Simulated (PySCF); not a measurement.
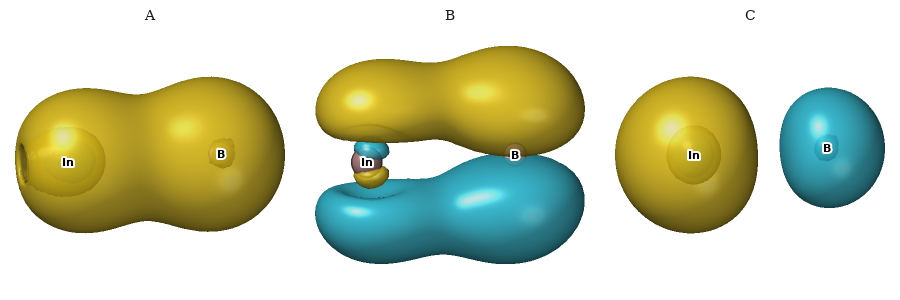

The picture shows: InB (charge +1, doublet). Three frontier β-spin orbitals, each drawn at the value that holds 80 % of its norm (yellow and cyan are the two phases), in no order; of a degenerate pair one member is drawn.

Core potentials replace the inner electrons of In.

Level of theory: PBE0/def2-SVP, non-relativistic Hamiltonian with scalar-relativistic core potentials where named, at a bond length of 2.990 Å in PySCF.

Q: Label each orbital by symmetry, say whether it is occupied, and order them by energy.

A: Orbital A: σ, occupied in this spin, −16.15 eV; shared between the atoms (In 35 %, B 65 %).
Orbital C: σ, occupied in this spin, −14.14 eV; shared between the atoms (In 65 %, B 35 %).
Orbital B: π, empty in this spin, −7.87 eV; mainly on B (75 %).
